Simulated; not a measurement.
# 1T-PdS2 bilayer (AA) in a perpendicular field

Aim: how the 1T-PdS2 bilayer (AA) screens a field along its normal, and what the field does to its bands. A positive field points along +c.

Calculated with an electronic-structure code; plane-wave DFT, PBE-D3(BJ), built-in PAW, in the first sound run; inputs show where later runs differ.

**1. The starting structure**

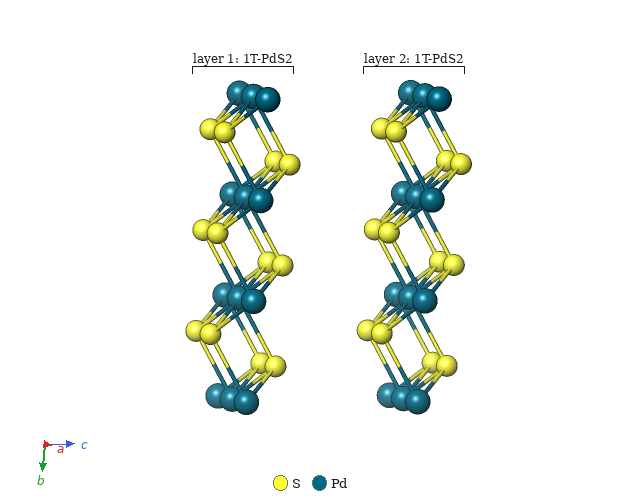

Start, viewed from the side, with the c axis across the page; sulfur yellow, palladium blue. 2×3×1 cells are drawn. Some periodic images of atoms are drawn too.

The cell holds 6 atoms: 4 S and 2 Pd. Its edges and angles: a = 3.550 Å, b = 3.550 Å, c = 45.757 Å, α = 90.0°, β = 90.0°, γ = 120.0°. Regions: layer 1: 1T-PdS2, 3 atoms (2 S and 1 Pd); layer 2: 1T-PdS2, 3 atoms (2 S and 1 Pd). Vacuum lies along c.

**2. Relaxing the slab**

The starting cell is a guess, so the in-plane lattice and the atoms are relaxed first, with the slab cut off from its images along the normal.

input.yaml

```yaml
crystal:
  lattice:
    - [3.55, 0.0, 0.0]
    - [-1.775, 3.0743901834, 0.0]
    - [0.0, 0.0, 45.7565264467]
  atoms:
    - { symbol: S, position: [0.6666666667, 0.3333333333, 0.4196122715] }
    - { symbol: Pd, position: [0.0, 0.0, 0.4434150314] }
    - { symbol: S, position: [0.3333333333, 0.6666666667, 0.4672177913] }
    - { symbol: S, position: [0.6666666667, 0.3333333333, 0.5327822087] }
    - { symbol: Pd, position: [0.0, 0.0, 0.5565849686] }
    - { symbol: S, position: [0.3333333333, 0.6666666667, 0.5803877285] }
  periodic: [true, true, false]
kpoints:
  mp_grid: { grid: [12, 12, 1] }
hamiltonian:
  xc: pbe
  dispersion: d3bj
scf:
  occupations: { method: fermi_dirac, width: 0.05 }
  convergence: { dr2_threshold: 1.0e-09 }
relax:
  f_tol: 0.004
  max_steps: 90
  cell: {}
output:
  write_potential: true
  write_density: true
  volumetric_format: npy
```

The run is started by

```sh
dft run input.yaml --threads 4 --pin off --max-ram 6144MiB --backend cpu --events-out ev --progress --plain --runs-dir out
```

Numbers of over 12 decimals in the logs are rounded to 6 here.

What it wrote:

```text
Warning: relax.cell: scf.convergence.dr2_threshold = 1e-9 eV is looser than the 1.99170778742e-10 eV advised for a relaxation that steers and ends on the stress (1e-10 eV for each atom of the cell: 6, times the square of relax.cell.stress_2d_tol = 0.05 N/m over 17.4 Å (the atoms' height at the walk's start and 5 Å past either face), 2.881e-2 GPa, over a crystal's default 0.05). What an SCF threshold leaves in a stress goes as its square root, and in the free energy as the threshold itself, and one threshold admits the most on a small cell: [figures from the program's tests cut] Set scf.convergence.dr2_threshold to 1.99170778742e-10 eV or tighter. [rest of the remark cut]
Engine: dft, aarch64-unknown-linux-gnu
Pseudopotentials: kind: paw
Pseudopotential: S, paw, valence charge 6, recommended cutoff 420 eV (normal), S.paw
Pseudopotential: Pd, paw, valence charge 18, recommended cutoff 420 eV (normal), Pd.paw
Functional definition: PBE
  parameter kappa = 0.804
  parameter beta = 0.066725
  exchange = pbe_x(kappa = kappa, mu = beta*pi^2/3)
  correlation = pbe_c(beta = beta)
Crystal: 6 atoms, lattice volume = 499.391 Å³
Basis set: ecut = 420 eV, 9639 PW (Γ), exchange–correlation on 48×48×640 points (8 copies of the dense FFT grid, shifted against one another)
Bands: 36, of which v1, the nominal top of the filled ones, is band 30 counted from 1 (29 counted from 0)
Symmetry: 12 space group operations
Space group: P-3m1 (ITA 164), of the structure as read, at distance tolerance 7.9e-5 Å
k-points: 19 of 144
Non-local potential: S, projectors of the file, l = 0: 2, l = 1: 2, l = 2: 2
Non-local potential: Pd, projectors of the file, l = 0: 2, l = 1: 2, l = 2: 2, l = 3: 1
PAW form: soft (Blöchl's): semilocal exchange-correlation on the pseudo side does not see the compensation charge
PAW one-centre angular grid: S, 110 points (default); XC on 64 Gauss nodes
PAW one-centre angular grid: Pd, 590 points (default); XC on 64 Gauss nodes
Initial density: superposition of atomic densities (neutral atoms: chi_scale 0, normalization atom), corrected by the library's trained network
Initial wavefunctions: pseudopotential atomic-orbital guess
Functional: x = pbe(κ = 0.804, μ = 0.219515), c = pbe(β = 0.066725)
SCF iter   1: F=—  HF=-17556.396622 eV  |F-HF|=—  |Δ(HF+E_count)|=         —  Δρ=2.14e-3  dr2=1.55e-2  ethr=1.77e-3  ⟨swp⟩=21.1  Hψ=6188  notcnv=0
preconditioner: auto → Resta (q_TF=auto, 1.917 Å⁻¹)  ε∞=2.6  [insulator: Δε(μ)=0.654 eV  Ē_g=8.582 eV  σ=0.050 eV  W_gap=1.00  n_scr=26 (ndim 8)  ℏωp=11.0 eV  f_vac=0.760  D(μ)=0.01/eV (n_scr^D=0)  ε∞_Penn≈2.6  vacuum switching on, ρ_ref=5.3e-3 e/Å³]
SCF iter   2: F=—  HF=-17556.395443 eV  |F-HF|=—  |Δ(HF+E_count)|=   1.18e-3  Δρ=9.99e-4  dr2=3.65e-3  ethr=2.59e-5  ⟨swp⟩=3.7  Hψ=1875  notcnv=0  defer=4
SCF iter   3: F=—  HF=-17556.396504 eV  |F-HF|=—  |Δ(HF+E_count)|=   1.06e-3  Δρ=5.72e-4  dr2=9.18e-3  ethr=6.08e-6  ⟨swp⟩=3.5  Hψ=1623  notcnv=0  defer=4  recentre
SCF iter   4: F=—  HF=-17556.395617 eV  |F-HF|=—  |Δ(HF+E_count)|=   8.87e-4  Δρ=1.18e-4  dr2=8.66e-5  ethr=6.08e-6  ⟨swp⟩=2.4  Hψ=961  notcnv=0  defer=4
SCF iter   5: F=—  HF=-17556.395552 eV  |F-HF|=—  |Δ(HF+E_count)|=   6.54e-5  Δρ=1.16e-4  dr2=8.22e-5  ethr=1.44e-7  ⟨swp⟩=3.4  Hψ=1631  notcnv=0  defer=4
SCF iter   6: F=—  HF=-17556.395545 eV  |F-HF|=—  |Δ(HF+E_count)|=   6.52e-6  Δρ=3.14e-5  dr2=9.85e-6  ethr=1.37e-7  ⟨swp⟩=3.0  Hψ=1201  notcnv=0  defer=4
SCF iter   7: F=—  HF=-17556.395536 eV  |F-HF|=—  |Δ(HF+E_count)|=   9.07e-6  Δρ=1.63e-5  dr2=4.09e-6  ethr=1.64e-8  ⟨swp⟩=2.9  Hψ=1474  notcnv=0  defer=4
SCF iter   8: F=—  HF=-17556.395628 eV  |F-HF|=—  |Δ(HF+E_count)|=   9.16e-5  Δρ=9.31e-6  dr2=1.25e-6  ethr=6.82e-9  ⟨swp⟩=1.4  Hψ=820  notcnv=0  defer=4
SCF iter   9: F=—  HF=-17556.395628 eV  |F-HF|=—  |Δ(HF+E_count)|=   5.85e-8  Δρ=1.74e-6  dr2=1.67e-8  ethr=2.08e-9  ⟨swp⟩=3.2  Hψ=1331  notcnv=0  defer=4
SCF iter  10: F=—  HF=-17556.395628 eV  |F-HF|=—  |Δ(HF+E_count)|=   1.77e-9  Δρ=1.11e-6  dr2=8.87e-9  ethr=2.78e-11  ⟨swp⟩=3.4  Hψ=1719  notcnv=0  defer=4
SCF iter  11: F=—  HF=-17556.395628 eV  |F-HF|=—  |Δ(HF+E_count)|=   1.16e-9  Δρ=5.71e-7  dr2=4.37e-9  ethr=1.48e-11  ⟨swp⟩=2.1  Hψ=1087  notcnv=0  defer=4
SCF iter  12: F=-17556.395628 eV  HF=-17556.395628 eV  |F-HF|=3.49e-10  |Δ(HF+E_count)|=  5.93e-10  Δρ=2.07e-7  dr2=3.54e-10  ethr=1.67e-12  ⟨swp⟩=9.4  Hψ=5840  notcnv=0
SCF 1 converged in 12 iterations: F = -17556.395628 eV  dr2 = 3.54e-10
  greatest PAW one-centre occupation: 0.999 electrons in one spin orbital (limit 2), on the Pd atom at site 4 (counted from 0), in its partial waves of l = 0
relax step   1: F+E_penalty+E_count = -17556.39562750 eV  Δ(F+E_penalty+E_count) = +0.000e0 eV  max|allowed force component| = 1.744e0 eV/Å  Δτ_max = 0.0000 Å  P = +9.522 N/m  Ω = 499.391 Å³  fix = [c, alpha, beta]  reactions: c +0.000 N/m  (12 SCF iters, accepted)
Crystal: 6 atoms, lattice volume = 494.236 Å³
Basis set: ecut = 420 eV, 9555 PW (Γ), exchange–correlation on 48×48×640 points (8 copies of the dense FFT grid, shifted against one another)
Initial density: handed on by an earlier stage of this run
Initial wavefunctions: those handed on with the density
iter 1 solved again at ethr=3.10e-4 eV; its pass at ethr=3.10e-3 eV (dr2=1.86e-1 eV) is discarded
SCF iter   1: F=—  HF=-17556.942683 eV  |F-HF|=—  |Δ(HF+E_count)|=         —  Δρ=8.24e-3  dr2=1.76e-1  ethr=3.10e-4  ⟨swp⟩=2.5  Hψ=5267  notcnv=0
preconditioner: auto → LDOS  [insulator: Δε(μ)=0.347 eV  Ē_g=8.173 eV  σ=0.050 eV  W_gap=0.94  n_scr=26 (ndim 8)  ℏωp=11.1 eV  f_vac=0.756  D(μ)=0.15/eV (n_scr^D=2)  ε∞_Penn≈2.8  β→1.0]
SCF iter   2: F=—  HF=-17557.000706 eV  |F-HF|=—  |Δ(HF+E_count)|=   5.80e-2  Δρ=5.39e-3  dr2=8.85e-1  ethr=2.94e-4  ⟨swp⟩=4.9  Hψ=1628  notcnv=0  defer=2  recentre
preconditioner: auto → Resta (q_TF=auto, 1.920 Å⁻¹)  ε∞=2.8  [insulator: Δε(μ)=0.486 eV  Ē_g=8.200 eV  σ=0.050 eV  W_gap=0.98  n_scr=26 (ndim 8)  ℏωp=11.1 eV  f_vac=0.757  D(μ)=0.04/eV (n_scr^D=0)  ε∞_Penn≈2.8  vacuum switching on, ρ_ref=4.9e-3 e/Å³  β→0.5]
SCF iter   3: F=—  HF=-17556.929151 eV  |F-HF|=—  |Δ(HF+E_count)|=   7.16e-2  Δρ=3.41e-3  dr2=1.66e-1  ethr=2.94e-4  ⟨swp⟩=5.1  Hψ=1672  notcnv=0  defer=3
SCF iter   4: F=—  HF=-17556.917190 eV  |F-HF|=—  |Δ(HF+E_count)|=   1.20e-2  Δρ=1.00e-3  dr2=1.85e-3  ethr=2.77e-4  ⟨swp⟩=3.3  Hψ=1108  notcnv=0  defer=3
SCF iter   5: F=—  HF=-17556.917989 eV  |F-HF|=—  |Δ(HF+E_count)|=   7.99e-4  Δρ=3.82e-4  dr2=1.43e-3  ethr=3.09e-6  ⟨swp⟩=3.2  Hψ=1561  notcnv=0  defer=3
[...]
SCF iter   8: F=—  HF=-17556.965889 eV  |F-HF|=—  |Δ(HF+E_count)|=   1.18e-4  Δρ=3.62e-5  dr2=2.87e-5  ethr=7.23e-8  ⟨swp⟩=2.7  Hψ=1373  notcnv=0
SCF iter   9: F=—  HF=-17556.965885 eV  |F-HF|=—  |Δ(HF+E_count)|=   4.11e-6  Δρ=1.71e-5  dr2=7.19e-6  ethr=4.78e-8  ⟨swp⟩=1.8  Hψ=875  notcnv=0
SCF iter  10: F=—  HF=-17556.965885 eV  |F-HF|=—  |Δ(HF+E_count)|=   1.93e-7  Δρ=3.92e-6  dr2=1.19e-7  ethr=1.20e-8  ⟨swp⟩=3.2  Hψ=1357  notcnv=0
SCF iter  11: F=—  HF=-17556.965973 eV  |F-HF|=—  |Δ(HF+E_count)|=   8.79e-5  Δρ=1.51e-6  dr2=2.60e-8  ethr=1.99e-10  ⟨swp⟩=3.3  Hψ=1600  notcnv=0
SCF iter  12: F=-17556.965973 eV  HF=-17556.965973 eV  |F-HF|=9.97e-10  |Δ(HF+E_count)|=   1.43e-9  Δρ=3.24e-7  dr2=7.48e-10  ethr=1.67e-12  ⟨swp⟩=10.4  Hψ=6532  notcnv=0
SCF 3 converged in 12 iterations: F = -17556.965973 eV  dr2 = 7.48e-10
relax step   3: F+E_penalty+E_count = -17556.96597303 eV  Δ(F+E_penalty+E_count) = -4.815e-2 eV  max|allowed force component| = 1.264e-1 eV/Å  Δτ_max = 0.1946 Å  P = +0.673 N/m  Ω = 491.536 Å³  energy of the carried Pulay correction = +3.676e-4 eV  fix = [c, alpha, beta]  reactions: c +0.000 N/m  (12 SCF iters, accepted)
[...]
relax step   4: F+E_penalty+E_count = -17556.93120164 eV  Δ(F+E_penalty+E_count) = +3.477e-2 eV  max|allowed force component| = 3.067e-1 eV/Å  Δτ_max = 0.1950 Å  P = +0.549 N/m  Ω = 495.881 Å³  energy of the carried Pulay correction = +1.635e-4 eV  fix = [c, alpha, beta]  (10 SCF iters, rejected (line search))
[...]
relax step   5: F+E_penalty+E_count = -17556.97306945 eV  Δ(F+E_penalty+E_count) = -7.096e-3 eV  max|allowed force component| = 3.657e-2 eV/Å  Δτ_max = 0.0499 Å  P = +0.195 N/m  Ω = 495.314 Å³  energy of the carried Pulay correction = +1.901e-4 eV  fix = [c, alpha, beta]  reactions: c +0.000 N/m  (11 SCF iters, accepted)
[...]
relax step   6: F+E_penalty+E_count = -17556.97418337 eV  Δ(F+E_penalty+E_count) = -1.114e-3 eV  max|allowed force component| = 6.412e-3 eV/Å  Δτ_max = 0.0271 Å  P = -0.096 N/m  Ω = 497.098 Å³  energy of the carried Pulay correction = +1.067e-4 eV  fix = [c, alpha, beta]  reactions: c -0.000 N/m  (9 SCF iters, accepted)
[...]
relax step   7: F+E_penalty+E_count = -17556.97423524 eV  Δ(F+E_penalty+E_count) = -5.187e-5 eV  max|allowed force component| = 1.408e-3 eV/Å  Δτ_max = 0.0028 Å  P = -0.001 N/m  Ω = 496.827 Å³  energy of the carried Pulay correction = +1.193e-4 eV  fix = [c, alpha, beta]  reactions: c -0.000 N/m  (8 SCF iters, accepted)
Initial wavefunctions: pseudopotential atomic-orbital guess (no wavefunctions were taken with the density)
iter 1 solved again at ethr=3.51e-7 eV; its pass at ethr=3.10e-3 eV (dr2=2.11e-4 eV) is discarded
SCF iter   1: F=—  HF=-17556.974151 eV  |F-HF|=—  |Δ(HF+E_count)|=         —  Δρ=4.02e-6  dr2=1.79e-8  ethr=3.51e-7  ⟨swp⟩=5.5  Hψ=8781  notcnv=0
eigensolver tolerance schedule: the retry pair's looser diagonalisation over-reported the residual by 11786.30 of it (diagonalisation noise at an unbounded share of the residual, at the tolerance the schedule requests for it); recorded, not acted on — ethr = c·dr2/N_el stays at c = 1.0e-1
SCF iter   2: F=—  HF=-17556.974127 eV  |F-HF|=—  |Δ(HF+E_count)|=   2.47e-5  Δρ=1.47e-6  dr2=1.59e-8  ethr=2.98e-11  ⟨swp⟩=6.2  Hψ=3028  notcnv=0
SCF iter   3: F=—  HF=-17556.974127 eV  |F-HF|=—  |Δ(HF+E_count)|=   5.09e-9  Δρ=6.11e-7  dr2=2.58e-9  ethr=2.65e-11  ⟨swp⟩=3.2  Hψ=1474  notcnv=0
SCF iter   4: F=-17556.974127 eV  HF=-17556.974127 eV  |F-HF|=3.82e-10  |Δ(HF+E_count)|=  8.80e-10  Δρ=1.79e-7  dr2=5.88e-10  ethr=1.67e-12  ⟨swp⟩=18.9  Hψ=6250  notcnv=0
SCF 8 converged in 4 iterations: F = -17556.974127 eV  dr2 = 5.88e-10
relax step   8: F+E_penalty+E_count = -17556.97412663 eV  Δ(F+E_penalty+E_count) = +1.086e-4 eV  max|allowed force component| = 1.399e-3 eV/Å  Δτ_max = 0.0000 Å  P = -0.005 N/m  Ω = 496.827 Å³  fix = [c, alpha, beta]  reactions: c -0.000 N/m  stress off target by 4.83e-3 N/m on what of the cell is left free  SCF on the basis re-selected at this cell (its energy is not comparable with the rows above)  (4 SCF iters)
basis re-selected at this cell: Δ(F+E_penalty+E_count) = +1.086e-4 eV, ΔP = -0.004 N/m vs the last step (what re-selecting the basis moved, of the pressure what is left beyond the Pulay correction that the steps carried, after the strain that the cell walked since its last selection, with what the two solves' SCF thresholds leave and, on support functions, any second-order correction that the steps lacked; it is no m [...]
WARN: The output density's exchange-correlation potential varies sharply where the density is thin. Do not read a vacuum level from v_tot or v_xc, or from such a field of the output density. On a cell that repeats whose density bears no net charge and no dipole along the vacuum's axis use v_es (v_loc + v_h of the components); under efield.dipole_correction with no amplitude use v_es + v_field, which holds any externa [...]
SCF converged after 4 iterations
Free energy (F): -17556.974127 eV
Harris-Foulkes:  -17556.974127 eV  (|F-HF|=3.82e-10)
Internal energy: -17556.962088 eV  (E = F + TS)
E sigma→0 (E₀):  -17556.968107 eV
Entropy (-TS):   -0.012039 eV (-2.007 meV/atom)
Fermi energy:    -5.394471 eV
--- Per-component energies (eV) ---
  E_band       = -1535.907852
  E_kinetic    = 1447.643877
  E_local      = -264085.072136  (includes V_loc(G=0)·N_el)
  E_nonlocal   = 545.110797
  E_hartree    = 131000.668513
  E_xc         = -724.672252
  E_vxc        = -771.725250  (∫ρ·V_xc dr)
  E_paw        = -9897.997961  (= ΣΔE_a)
  E_vpaw       = -673.197310  (= ΣTr[D̂ρ^β])
  E_aug_tail   = 0.000417  (compensation charges beyond the density's cutoff)
  E_ewald      = 124159.419247
  E_disp       = -2.062590  (pairwise vdW)
  E_smearing   = -0.012039  (= −TS)
  E_closure    = 0.000000  (closes the sum)
  Σ components = -17556.974127   (vs F -17556.974127, Δ=0.00e0)
--- Forces (eV/Å), atoms counted from 1 ---
  atom   1  S      0.00000000     0.00000000    -0.00078447
  atom   2  Pd    -0.00000000    -0.00000000     0.00139941
  atom   3  S      0.00000000    -0.00000000     0.00029650
  atom   4  S     -0.00000000     0.00000000    -0.00029650
  atom   5  Pd    -0.00000000     0.00000000    -0.00139941
  atom   6  S      0.00000000    -0.00000000     0.00078447
  max |Σ_I F_I| component: 2.31e-18 eV/Å
--- 2D stress c σ (N/m, compression-positive) ---
       -0.004826       0.000000       0.000000
       -0.000000      -0.004826       0.000000
        0.000000       0.000000      -0.000000
  P = ½ c Tr σ = -0.0048 N/m
--- Band table (eV; the first three rows and the last of 19) ---
  k-point 0: bands = [... 26 lower, -6.7824, -6.3701, -6.3701, -5.4889, -4.2004, -4.2004, -3.6400, -3.6400, ... 2 higher]
  k-point 1: bands = [... 26 lower, -6.7901, -6.4927, -6.3660, -5.3898, -4.4258, -4.3042, -3.9820, -3.6974, ... 2 higher]
  k-point 2: bands = [... 26 lower, -6.8820, -6.5725, -6.4217, -5.8851, -4.7342, -4.4936, -4.3681, -3.8109, ... 2 higher]
  k-point 18: bands = [... 26 lower, -7.7922, -7.7922, -7.2382, -7.2382, -5.2456, -5.2456, -4.0447, -4.0447, ... 2 higher]
  the weakly bound empty levels are not read free of the cell's end (no_gap_told)
--- Relaxed structure (7 steps of the walk, 6 accepted, 1 SCFs on fresh bases) ---
  F+E_penalty+E_count = -17556.97412663 eV   max|allowed force component| = 1.399e-3 eV/Å   (the final SCF, on the basis selected at the relaxed cell)
  cell:  # Å, volume = 496.8275 Å³
    - [3.540878, 0, 0]
    - [-1.770439, 3.066490, 0]
    - [0, 0, 45.7565264467]
  atoms:
    - { symbol: S, position: [0.666667, 0.333333, 0.422702] }
    - { symbol: Pd, position: [-3.217194192685916e-18, 0, 0.450160] }
    - { symbol: S, position: [0.333333, 0.666667, 0.476920] }
    - { symbol: S, position: [0.666667, 0.333333, 0.523080] }
    - { symbol: Pd, position: [3.217194192685916e-18, 0, 0.549840] }
    - { symbol: S, position: [0.333333, 0.666667, 0.577298] }
```

Run time: 56 s. Hardware: 4 threads of Arm Neoverse V1, shared host; peak memory 1 GiB.

Relaxation path:

| step | energy less that of the first step (eV) | largest force component (eV/Å) | volume (Å³) |
| --- | --- | --- | --- |
| 1 | 0.0000 | 1.7440 | 499.39 |
| 2 | -0.5222 | 0.1875 | 494.24 |
| 3 | -0.5703 | 0.1264 | 491.54 |
| 4 | -0.5356 | 0.3067 | 495.88 |
| 5 | -0.5774 | 0.0366 | 495.31 |
| 6 | -0.5786 | 0.0064 | 497.10 |
| 7 | -0.5786 | 0.0014 | 496.83 |
| 8* | -0.5785 | 0.0014 | 496.83 |

Relaxation steps marked * repeat the geometry before them on a plane-wave basis chosen anew for their cell, so energy and pressure can jump there. Relaxation step 4 was tried and not accepted.

Forces are held to the 12 operations that the run works with; a distortion that breaks them can't arise in this run.

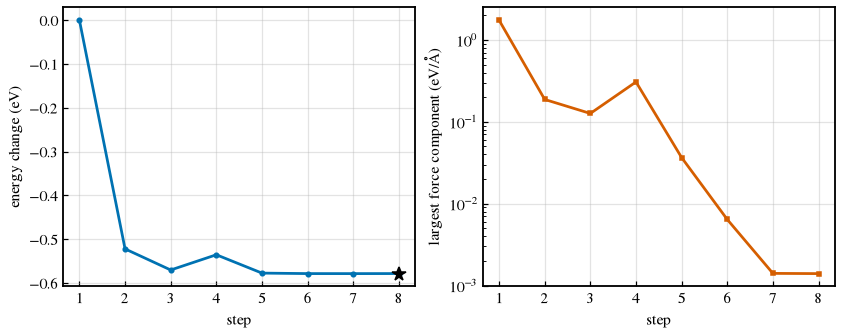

Energy and largest force along the relaxation. Stars mark steps on a basis chosen anew.

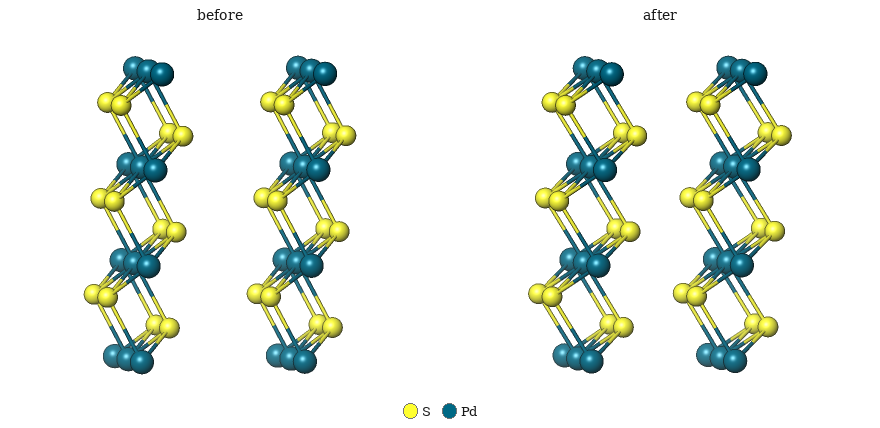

Before and after, at one scale.

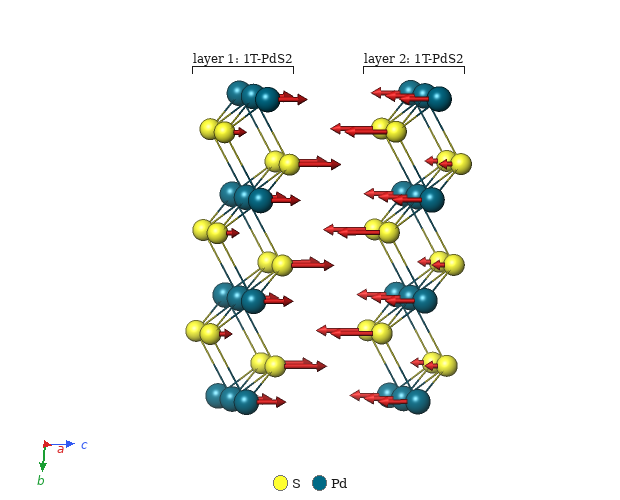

Displacements in the relaxation, exaggerated, measured against the changing cell; the longest in the cell stands for 0.44 Å. 2×3×1 cells are drawn. Some periodic images of atoms are drawn too.

| cell as run | before | after | change |
| --- | --- | --- | --- |
| a (Å) | 3.550 | 3.541 | -0.3 % |
| b (Å) | 3.550 | 3.541 | -0.3 % |

The atoms that moved most (Å, along periodic axes as changes of fractional coordinates times the final cell, across vacuum about the mean position):

| atom | dx | dy | dz | length |
| --- | --- | --- | --- | --- |
| S3 | 0.000 | 0.000 | 0.444 | 0.444 |
| S4 | 0.000 | 0.000 | -0.444 | 0.444 |
| Pd5 | 0.000 | 0.000 | -0.309 | 0.309 |
| Pd2 | 0.000 | 0.000 | 0.309 | 0.309 |
| S1 | 0.000 | 0.000 | 0.141 | 0.141 |
| S6 | 0.000 | 0.000 | -0.141 | 0.141 |

The relaxed structure:

```xyz
6
Lattice="3.5409 0.0000 0.0000 -1.7704 3.0665 0.0000 0.0000 0.0000 45.7565" Properties=species:S:1:pos:R:3
S     1.7704    1.0222   19.3414
Pd    0.0000    0.0000   20.5977
S     0.0000    2.0443   21.8222
S     1.7704    1.0222   23.9343
Pd    0.0000    0.0000   25.1588
S     0.0000    2.0443   26.4152
```

This step gave:

```yaml
energy_at_zero_smearing: -17556.9681 eV
```

The lattice constant a goes from 3.550 to 3.541 Å.

(Part 1 of 4 ends here.)

[Logs are printed without paths, hosts, clocks, repeated set-up lines and the standing remarks that a program may print on its own settings, such as how far it seeks lower states.]

[Hosts, paths, dates, database ids (printed as entryN), source tags and the programs' standing remarks are cut or masked in the printed files.]

[Maps of the electrostatic potential energy from the program leave out the sawtooth potential of an applied field or a dipole correction, so their vacuum need not be flat; planar profiles and work functions include it.]
